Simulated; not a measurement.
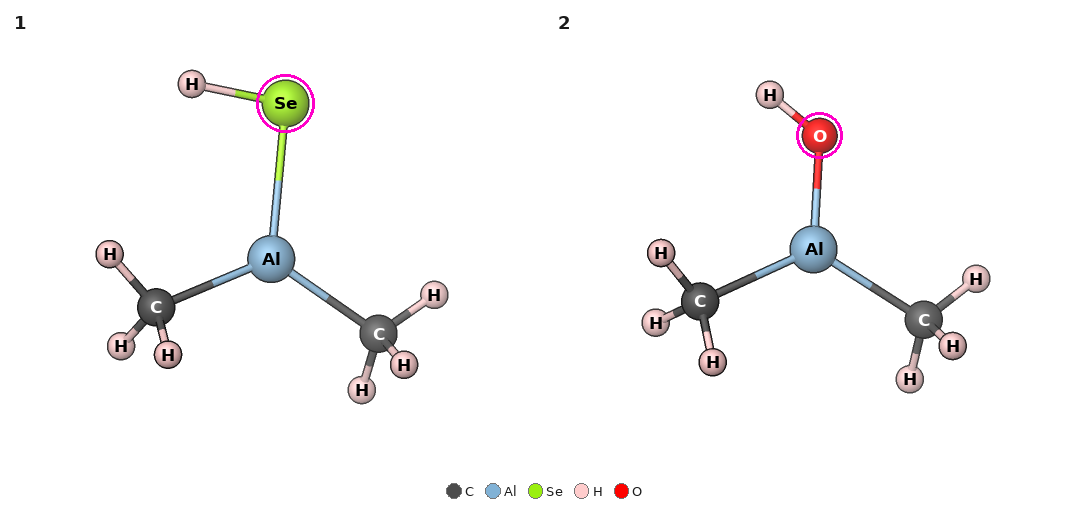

2 molecules with one skeleton, seen from the same side and at one scale; the atom that differs is circled. Charge 0, singlet. Computed geometries: PBE0-D4/def2-TZVP optimisations, one conformation each. Properties computed with an electronic-structure code.

One atom differs, called X below: Se in panel 1, O in panel 2. Their formulas are C2H7AlSe (`[CH3][Al]([CH3])[SeH]`), C2H7AlO (`[CH3][Al]([CH3])[OH]`).

Question: In which is the angle Al–X–H larger (PBE0-D4/def2-TZVP)?

Answer: In panel 2 (X = O).

Question: In which is the harmonic zero-point energy higher (PBE0-D4/def2-TZVP)?

Answer: In panel 2 (X = O).

Give the values. With PBE0-D4/def2-TZVP: length of X–Al (Å), length of X–H (Å), angle Al–X–H (°), harmonic zero-point energy (kJ/mol). With r2SCAN-D4/def2-TZVPP: dipole moment (D), HOMO energy (Kohn–Sham orbital) (eV), HOMO–LUMO gap (eV).

```tsv
quantity	1 (Se)	2 (O)	2 − 1
length of X–Al (Å)	2.330	1.705	−0.625
length of X–H (Å)	1.469	0.955	−0.514
angle Al–X–H (°)	92.9	123.0	+30.1
dipole moment (D)	1.66	1.25	−0.41
HOMO energy (Kohn–Sham orbital) (eV)	−6.25	−6.60	−0.35
HOMO–LUMO gap (eV)	5.26	6.30	+1.04
harmonic zero-point energy (kJ/mol)	208.2	222.0	+13.8
```

Wall times with 11 atoms in the input: r2SCAN-D4/def2-TZVPP single point (2 runs), 6 to 11 s each; PBE0-D4/def2-TZVP relaxation (2 runs), 1.9 to 2.2 min each; PBE0-D4/def2-TZVP vibrational analysis (2 runs), 2.9 to 4.7 min each. They ran on 2 to 4 threads (processor not recorded). This isn't a like-for-like benchmark. The program was a development build.
